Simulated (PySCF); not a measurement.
**C4H6FNSi: density, localisation and related maps**

```json
{"atom": "N", "x (Å)": "1.3189", "y (Å)": "2.6276", "z (Å)": "-0.0959"}
{"atom": "C", "x (Å)": "1.1456", "y (Å)": "1.5025", "z (Å)": "0.0339"}
{"atom": "C", "x (Å)": "0.8897", "y (Å)": "0.1243", "z (Å)": "0.2276"}
{"atom": "C", "x (Å)": "1.7895", "y (Å)": "-0.7969", "z (Å)": "-0.1202"}
{"atom": "F", "x (Å)": "2.9683", "y (Å)": "-0.4923", "z (Å)": "-0.6766"}
{"atom": "C", "x (Å)": "-0.4425", "y (Å)": "-0.2206", "z (Å)": "0.8004"}
{"atom": "Si", "x (Å)": "-1.8215", "y (Å)": "-0.0458", "z (Å)": "-0.5254"}
{"atom": "H", "x (Å)": "1.6568", "y (Å)": "-1.8617", "z (Å)": "0.0084"}
{"atom": "H", "x (Å)": "-0.4199", "y (Å)": "-1.2391", "z (Å)": "1.1870"}
{"atom": "H", "x (Å)": "-0.6632", "y (Å)": "0.4488", "z (Å)": "1.6324"}
{"atom": "H", "x (Å)": "-3.0834", "y (Å)": "-0.3834", "z (Å)": "0.1305"}
{"atom": "H", "x (Å)": "-1.8278", "y (Å)": "1.3273", "z (Å)": "-1.0195"}
{"atom": "H", "x (Å)": "-1.5148", "y (Å)": "-0.9901", "z (Å)": "-1.6004"}
```

Geometry: GFN2-xTB.

Method: CAM-B3LYP/def2-SVPD, SCF density, gas phase (PySCF).

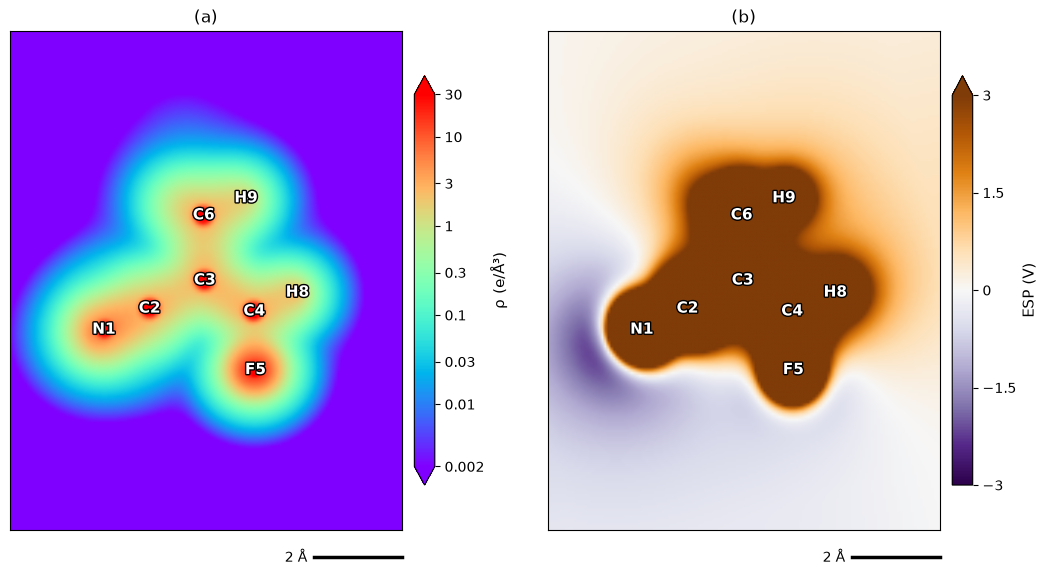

Figure 1. (a) total electron density; (b) electrostatic potential on the plane of atoms C3, C4 and F5.

Q: Read the bonding off the picture.

A: Atoms in the plane: N, C, F and H. C–N (1.15 Å): the density is about 3.6 e/Å³ at the midpoint. C–C (1.33 Å): the density is about 2.3 e/Å³ at the midpoint. C–F (1.34 Å): the density is about 2.3 e/Å³ at the midpoint. C–H (1.08 Å): ρ at the midpoint is about 2.1 e/Å³. C–C (1.42 Å): ρ at the midpoint is about 1.9 e/Å³. In this plane, outside the dense part of the molecule, the potential is most negative (−2.1 V) near N1.

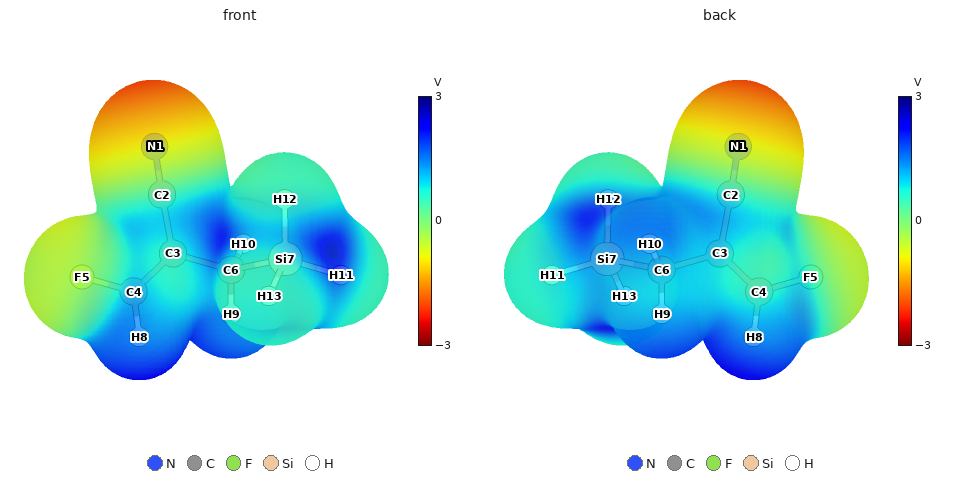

Figure 2. The electrostatic potential painted on the density surface at 0.004 e/bohr³, seen from the front and from behind; the colour scale runs from red (negative) to blue (positive).

Q: Which sites attract a positive test charge, and which a negative one?

A: A positive charge is drawn to the negative regions and a negative charge to the positive ones. The most negative region (about −2.0 V) lies over N1, the most positive (about +2.3 V) over Si7 and H8. N1 is a likely acceptor of a hydrogen bond.

Cost: the TDDFT CAM-B3LYP/def2-SVPD run behind this (13 atoms in its input) took 43 s on one thread of Arm Neoverse V2, with a peak memory of 0.88 GiB. The host was shared with other jobs, which can slow a run.
